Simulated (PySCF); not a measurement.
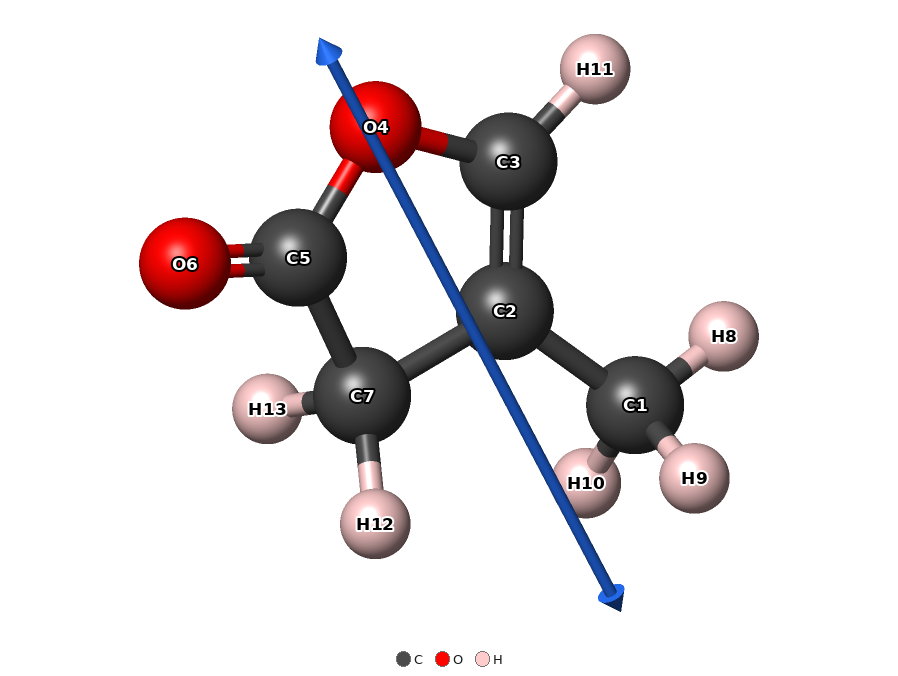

The double arrow shows the direction of the transition dipole to excited singlet state 2 (its length means nothing). Geometry: a distorted geometry made from a computed GFN2-xTB structure, not a minimum. Method: TDDFT CAM-B3LYP/def2-SVPD, vertical, gas phase, core orbitals frozen in the response (PySCF 2.14.0).

How is the transition polarised?

Nearly parallel to the C5–C7 bond.

Give its energy, strength and character.

5.75 eV (216 nm), oscillator strength 0.12, mainly HOMO → LUMO (weight 0.75); transition dipole 2.35 D.

Cost: the TDDFT CAM-B3LYP/def2-SVPD run behind this (13 atoms in its input) needed 26 s of wall time on one thread of Arm Neoverse V1, with a peak memory of 0.87 GiB. The host was shared, so the time is rough.
